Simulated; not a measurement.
# CAlClFNO (charge +1): geometry relaxation

- system: CAlClFNO, charge +1, multiplicity 2
- method: HF/3-21G, UHF

The geometry was optimised with HF/3-21G. Figures and captions count atoms from 1; the log counts them from 0 in places.

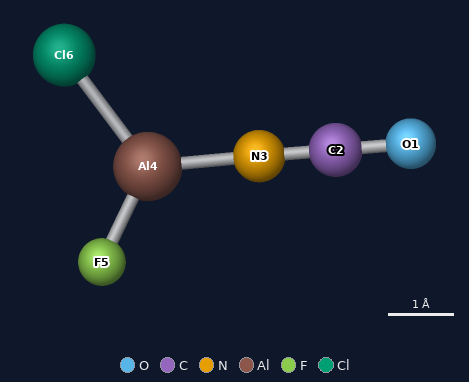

Fig. 1: The starting structure (ball-and-stick view, seen on its broad side; atoms are numbered from 1 in the order of the input). Sticks mark near contacts. Bond lengths as drawn: Al–Cl 2.16 Å, Al–F 1.64 Å, Al–N 1.73 Å, C–N 1.18 Å and C–O 1.16 Å.

### Summary

```json
{"quantity": "outcome", "value": "converged"}
{"quantity": "total energy", "value": "−962.893567 hartree"}
{"quantity": "basis functions", "value": "62"}
{"quantity": "largest force", "value": "0.008 eV/Å"}
{"quantity": "⟨S²⟩", "value": "0.940"}
{"quantity": "SCF solution under orbital rotations", "value": "stable"}
{"quantity": "hardware", "value": "1 thread of Arm Neoverse V2, 24 GiB of memory available, shared host"}
{"quantity": "wall time", "value": "28 s"}
{"quantity": "peak memory", "value": "0.17 GiB"}
```

### Notes

⟨S²⟩ is 0.94 against 0.75 for a pure state: the solution is spin-contaminated.

### Input
```yaml
crystal:
  periodic: [false, false, false]
  atoms:
    - {symbol: O, position_ang: [-1.720861, -0.377493, 2.359894]}
    - {symbol: C, position_ang: [-1.036148, -0.256454, 1.425607]}
    - {symbol: "N", position_ang: [-0.339802, -0.131544, 0.475155]}
    - {symbol: Al, position_ang: [0.678589, 0.030189, -0.911749]}
    - {symbol: F, position_ang: [1.355877, -1.290133, -1.607109]}
    - {symbol: Cl, position_ang: [1.104444, 1.961434, -1.788098]}
basis:
  gaussian: {orbitals: 3-21G.json}
total_charge: 1
magnetization: {spin_polarized: true, initial_magnetization: 1}
hamiltonian: {xc: hf}
relax: {}
```

Command:
```bash
dft run run.yaml --threads 1 --pin off --max-ram 3480MiB --events-out events.jsonl --progress --plain --runs-dir runs
```

### Log
```
The last accepted step is kept in runs//last_step.txt (removed where the run ends without a failure and the disk answers)
Functional definition: HF
  name "HF"
  exchange = exact_x
  correlation = 0
785 factors; integrals over basis functions are off by at most 1.3e-4 eV
mean field evaluation 1: about -26194.4801 eV, gradient 4.0e1 eV
mean field evaluation 2: about -26194.4931 eV, gradient 4.0e1 eV
mean field evaluation 4: about -26199.9695 eV, gradient 3.5e0 eV
mean field evaluation 8: about -26200.1449 eV, gradient 8.6e-1 eV
mean field evaluation 16: about -26200.2537 eV, gradient 9.1e-5 eV
mean field evaluation 32: about -26200.2005 eV, gradient 1.2e-1 eV
mean field evaluation 64: about -26199.0850 eV, gradient 1.9e0 eV
mean field evaluation 96: about -26199.7801 eV, gradient 7.1e0 eV
mean field evaluation 128: about -26197.8930 eV, gradient 3.1e0 eV
mean field evaluation 160: about -26201.1178 eV, gradient 1.3e0 eV
mean field evaluation 192: about -26201.1632 eV, gradient 1.1e-1 eV
mean field evaluation 224: about -26200.1340 eV, gradient 7.2e-2 eV
mean field evaluation 256: about -26200.1335 eV, gradient 8.5e-1 eV
mean field -26201.20102402 eV, -962.8763778206 hartree, gradient 1.8e-6 eV, S^2 0.920885; 5 other end points of the search recorded, 0 dependent functions left out
the calculation of the forces begins
reference -26201.20102402 eV, -962.8763778206 hartree; 30, 29 occupied and 32, 33 virtual orbitals, 785 factors
relax step   1: F+E_penalty+E_count = -26201.20102402 eV  Δ(F+E_penalty+E_count) = +0.000e0 eV  max|allowed force component| = 4.069e0 eV/Å  Δτ_max = 0.0000 Å  (498 SCF iters, accepted)
these checks for a lower state are left out or cut short: starts, cluster_reference, orbital_swaps, neighbouring_geometries, increment
785 factors; integrals over basis functions are off by at most 1.2e-4 eV
mean field evaluation 288: about -26201.5345 eV, gradient 7.6e-6 eV
mean field -26201.53445106 eV, -962.8886310384 hartree, gradient 7.6e-6 eV, S^2 0.936596; 1 other end points of the search recorded, 0 dependent functions left out
the calculation of the forces begins
reference -26201.53445106 eV, -962.8886310384 hartree; 30, 29 occupied and 32, 33 virtual orbitals, 785 factors
relax step   2: F+E_penalty+E_count = -26201.53445106 eV  Δ(F+E_penalty+E_count) = -3.334e-1 eV  max|allowed force component| = 2.135e0 eV/Å  Δτ_max = 0.1081 Å  (94 SCF iters, accepted)
these checks for a lower state are left out or cut short: starts, cluster_reference, orbital_swaps, neighbouring_geometries, increment
785 factors; integrals over basis functions are off by at most 1.2e-4 eV
mean field -26201.65828110 eV, -962.8931817087 hartree, gradient 5.2e-6 eV, S^2 0.939186; 1 other end points of the search recorded, 0 dependent functions left out
the calculation of the forces begins
reference -26201.65828110 eV, -962.8931817087 hartree; 30, 29 occupied and 32, 33 virtual orbitals, 785 factors
relax step   3: F+E_penalty+E_count = -26201.65828110 eV  Δ(F+E_penalty+E_count) = -1.238e-1 eV  max|allowed force component| = 4.676e-1 eV/Å  Δτ_max = 0.0747 Å  (69 SCF iters, accepted)
these checks for a lower state are left out or cut short: starts, cluster_reference, orbital_swaps, neighbouring_geometries, increment
785 factors; integrals over basis functions are off by at most 1.2e-4 eV
mean field evaluation 320: about -26201.6679 eV, gradient 1.3e-7 eV
mean field -26201.66793631 eV, -962.8935365309 hartree, gradient 1.3e-7 eV, S^2 0.940209; 0 other end points of the search recorded, 0 dependent functions left out
the calculation of the forces begins
reference -26201.66793631 eV, -962.8935365309 hartree; 30, 29 occupied and 32, 33 virtual orbitals, 785 factors
relax step   4: F+E_penalty+E_count = -26201.66793631 eV  Δ(F+E_penalty+E_count) = -9.655e-3 eV  max|allowed force component| = 2.123e-1 eV/Å  Δτ_max = 0.0254 Å  (72 SCF iters, accepted)
these checks for a lower state are left out or cut short: starts, cluster_reference, orbital_swaps, neighbouring_geometries, increment
785 factors; integrals over basis functions are off by at most 1.2e-4 eV
mean field -26201.66799716 eV, -962.8935387671 hartree, gradient 1.3e-7 eV, S^2 0.939034; 0 other end points of the search recorded, 0 dependent functions left out
the calculation of the forces begins
reference -26201.66799716 eV, -962.8935387671 hartree; 30, 29 occupied and 32, 33 virtual orbitals, 785 factors
relax step   5: F+E_penalty+E_count = -26201.66799716 eV  Δ(F+E_penalty+E_count) = -6.085e-5 eV  max|allowed force component| = 1.568e-1 eV/Å  Δτ_max = 0.0248 Å  (72 SCF iters, accepted)
these checks for a lower state are left out or cut short: starts, cluster_reference, orbital_swaps, neighbouring_geometries, increment
785 factors; integrals over basis functions are off by at most 1.2e-4 eV
mean field -26201.66872018 eV, -962.8935653375 hartree, gradient 8.2e-8 eV, S^2 0.941035; 0 other end points of the search recorded, 0 dependent functions left out
the calculation of the forces begins
reference -26201.66872018 eV, -962.8935653375 hartree; 30, 29 occupied and 32, 33 virtual orbitals, 785 factors
relax step   6: F+E_penalty+E_count = -26201.66872018 eV  Δ(F+E_penalty+E_count) = -7.230e-4 eV  max|allowed force component| = 3.920e-2 eV/Å  Δτ_max = 0.0140 Å  (73 SCF iters, accepted)
these checks for a lower state are left out or cut short: starts, cluster_reference, orbital_swaps, neighbouring_geometries, increment
785 factors; integrals over basis functions are off by at most 1.2e-4 eV
mean field evaluation 352: about -26201.6688 eV, gradient 5.4e-6 eV
mean field -26201.66877403 eV, -962.8935673164 hartree, gradient 1.2e-7 eV, S^2 0.940465; 0 other end points of the search recorded, 0 dependent functions left out
the calculation of the forces begins
reference -26201.66877403 eV, -962.8935673164 hartree; 30, 29 occupied and 32, 33 virtual orbitals, 785 factors
relax step   7: F+E_penalty+E_count = -26201.66877403 eV  Δ(F+E_penalty+E_count) = -5.385e-5 eV  max|allowed force component| = 5.695e-3 eV/Å  Δτ_max = 0.0056 Å  (77 SCF iters, accepted)
785 factors; integrals over basis functions are off by at most 1.2e-4 eV
mean field evaluation 384: about -26200.7764 eV, gradient 6.4e0 eV
mean field evaluation 416: about -26201.5926 eV, gradient 8.1e-2 eV
mean field evaluation 448: about -26196.3327 eV, gradient 3.2e1 eV
mean field evaluation 480: about -26201.6688 eV, gradient 1.7e-3 eV
```

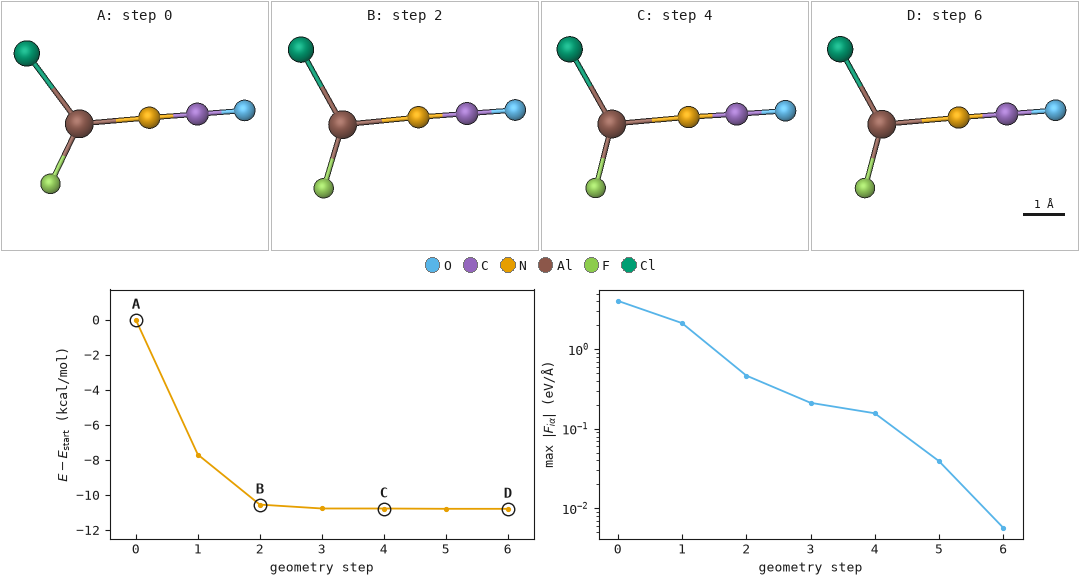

Fig. 2: Frames of the relaxation (ball-and-stick view, seen at a tilt) above the curves, on which the letters mark them (the first geometry is step 0 here and step 1 in the log).

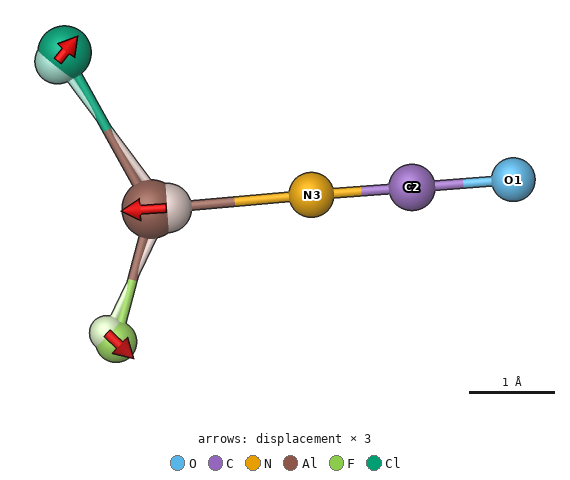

Fig. 3: Start (faint) and end (solid) with the displacements as red arrows, magnified 3 times (ball-and-stick view, seen at a tilt). The two geometries are laid on each other by the best rigid fit. The largest move after the best rigid fit is that of Al4, 0.18 Å. Largest moves by element: Al 0.18 Å, F 0.15 Å, Cl 0.13 Å, O 0.02 Å, N 0.02 Å, C 0.01 Å. Among the contacts that change: N3–Al4 1.728 → 1.896 Å, Al4–Cl6 2.163 → 2.115 Å, O1–C2 1.165 → 1.198 Å, Al4–F5 1.639 → 1.624 Å. Among the angles that change: F5–Al4–Cl6 117.8° → 136.3°, N3–Al4–F5 120.6° → 109.8°, N3–Al4–Cl6 121.6° → 113.9°. The energy falls by 10.8 kcal/mol in 6 geometry steps. Largest force component: 4.1 eV/Å at the start, 0.0057 eV/Å at the end. (Atoms are counted from 1 in the order of the input.)

```
mean field -26201.66877403 eV, -962.8935673164 hartree, gradient 1.2e-7 eV, S^2 0.940465; 4 other end points of the search recorded, 0 dependent functions left out
the calculation of the forces begins
reference -26201.66877403 eV, -962.8935673164 hartree; 30, 29 occupied and 32, 33 virtual orbitals, 785 factors
Total energy: -26201.66877403 eV, -962.8935673164 hartree
Atom 0 at    -1.734204    -0.374252     2.377433 Å, force    -0.001875    -0.001453     0.002832 eV/Å
Atom 1 at    -1.029801    -0.250546     1.416173 Å, force     0.003994     0.003311    -0.005695 eV/Å
Atom 2 at    -0.330957    -0.123680     0.461835 Å, force    -0.002455    -0.000086     0.002217 eV/Å
Atom 3 at     0.786732     0.050753    -1.060169 Å, force     0.001567    -0.001840     0.000634 eV/Å
Atom 4 at     1.311771    -1.413207    -1.528226 Å, force    -0.000094     0.000467    -0.000857 eV/Å
Atom 5 at     1.038558     2.046932    -1.713345 Å, force    -0.001137    -0.000399     0.000869 eV/Å
Dipole moment:    -0.684285    -0.391251     0.975555 e Å
```

### Trajectory as extended XYZ (Å, eV, eV/Å), 7 frames, from step=1 to step=7
```
6
Properties=species:S:1:pos:R:3:forces:R:3 step=1 energy=-26201.20102
O    -1.7209   -0.3775    2.3599   -1.1848  -0.2052   1.6161
C    -1.0361   -0.2565    1.4256    0.2685   0.0662  -0.3692
N    -0.3398   -0.1315    0.4752   -1.1714  -0.2903   1.6118
Al    0.6786    0.0302   -0.9117    2.9471   0.8167  -4.0689
F     1.3559   -1.2901   -1.6071   -0.4847   0.0112   0.6462
Cl    1.1044    1.9614   -1.7881   -0.3745  -0.3987   0.5640
6
Properties=species:S:1:pos:R:3:forces:R:3 step=2 energy=-26201.53445
O    -1.7248   -0.3635    2.3630   -0.3188  -0.0397   0.4324
C    -1.0299   -0.2408    1.4148    0.4149   0.0909  -0.5688
N    -0.3250   -0.1177    0.4532   -1.1965  -0.3272   1.6510
Al    0.7341    0.0238   -0.9849    1.5726   0.2107  -2.1353
F     1.3449   -1.3757   -1.5788   -0.3410   0.3172   0.4053
Cl    1.0429    2.0098   -1.7135   -0.1312  -0.2519   0.2154
6
Properties=species:S:1:pos:R:3:forces:R:3 step=3 energy=-26201.65828
O    -1.7315   -0.3675    2.3725   -0.1575  -0.0125   0.2125
C    -1.0326   -0.2408    1.4183    0.3101   0.0561  -0.4233
N    -0.3296   -0.1151    0.4589   -0.3319  -0.1509   0.4676
Al    0.7769    0.0381   -1.0444    0.3552  -0.2340  -0.4376
F     1.3303   -1.4119   -1.5535   -0.1724   0.2939   0.1838
Cl    1.0286    2.0332   -1.6981   -0.0035   0.0474  -0.0029
6
Properties=species:S:1:pos:R:3:forces:R:3 step=4 energy=-26201.66794
O    -1.7334   -0.3728    2.3760   -0.0641  -0.0013   0.0859
C    -1.0314   -0.2465    1.4177    0.1569   0.0168  -0.2123
N    -0.3305   -0.1210    0.4609   -0.0895  -0.0358   0.1252
Al    0.7879    0.0467   -1.0606    0.0453  -0.0693  -0.0492
F     1.3161   -1.4183   -1.5334   -0.0492   0.1227   0.0462
Cl    1.0335    2.0479   -1.7069    0.0007  -0.0331   0.0043
6
Properties=species:S:1:pos:R:3:forces:R:3 step=5 energy=-26201.66800
O    -1.7305   -0.3878    2.3745   -0.0276  -0.0135   0.0390
C    -1.0271   -0.2539    1.4131   -0.1138   0.0084   0.1507
N    -0.3320   -0.1131    0.4617    0.1167   0.0047  -0.1568
Al    0.7850    0.0585   -1.0586    0.0322  -0.1114  -0.0252
F     1.3011   -1.4147   -1.5140   -0.0138   0.0696   0.0073
Cl    1.0456    2.0470   -1.7231    0.0063   0.0423  -0.0151
6
Properties=species:S:1:pos:R:3:forces:R:3 step=6 energy=-26201.66872
O    -1.7342   -0.3797    2.3781    0.0227   0.0038  -0.0309
C    -1.0300   -0.2512    1.4166    0.0074   0.0094  -0.0113
N    -0.3316   -0.1195    0.4621   -0.0276  -0.0143   0.0392
Al    0.7868    0.0528   -1.0599    0.0008  -0.0085   0.0000
F     1.3093   -1.4132   -1.5253   -0.0022   0.0080   0.0019
Cl    1.0418    2.0468   -1.7179   -0.0010   0.0017   0.0012
6
Properties=species:S:1:pos:R:3:forces:R:3 step=7 energy=-26201.66877
O    -1.7342   -0.3743    2.3774   -0.0019  -0.0015   0.0028
C    -1.0298   -0.2505    1.4162    0.0040   0.0033  -0.0057
N    -0.3310   -0.1237    0.4618   -0.0025  -0.0001   0.0022
Al    0.7867    0.0508   -1.0602    0.0016  -0.0018   0.0006
F     1.3118   -1.4132   -1.5282   -0.0001   0.0005  -0.0009
Cl    1.0386    2.0469   -1.7133   -0.0011  -0.0004   0.0009
```
